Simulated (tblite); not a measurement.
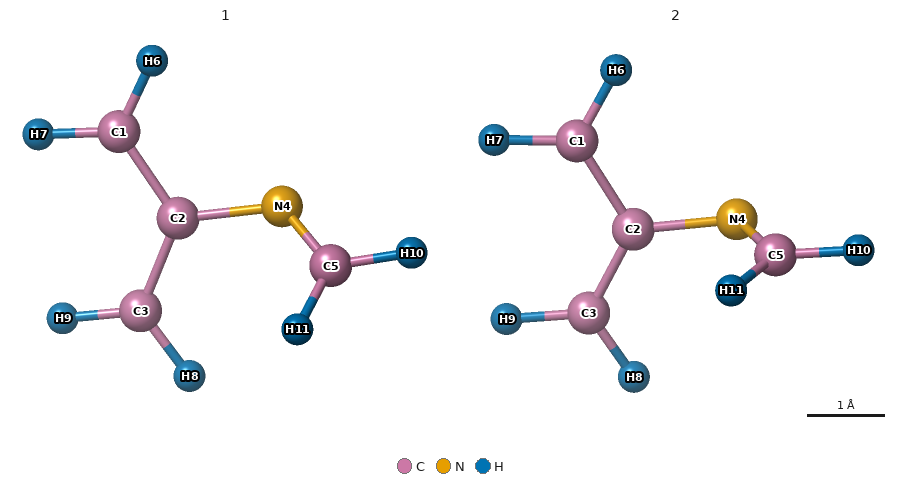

Two geometries of C₄H₆N (multiplicity 2), drawn at one scale. One is the start of a relaxation, the other its converged end. The picture is a ball-and-stick view, seen at a tilt.

Method: GFN2-xTB geometry optimisation, gas phase in tblite. 

### Which geometry has the lower energy?

Structure 1 is the relaxed one. H11 moves most after the best rigid fit: 0.64 Å. Largest moves by element: H 0.64 Å, N 0.35 Å, C 0.23 Å. Among the contacts that change: N4–C5 1.303 → 1.251 Å, C2–C3 1.329 → 1.380 Å, C1–C2 1.433 → 1.382 Å, C2–N4 1.368 → 1.398 Å. Bond angles that change, for instance: C2–N4–C5 114.0° → 122.7°, C3–C2–N4 122.6° → 120.2°. Groups turn about C2–N4 by about 35°. After 66 geometry steps the energy has fallen by 32.1 kJ/mol.

Timing: the GFN2-xTB geometry optimisation behind this (11 atoms in its input) took 0.22 s (wall time) on one thread of Arm Neoverse V1, with a peak memory of 0.18 GiB. The host was shared with other jobs.
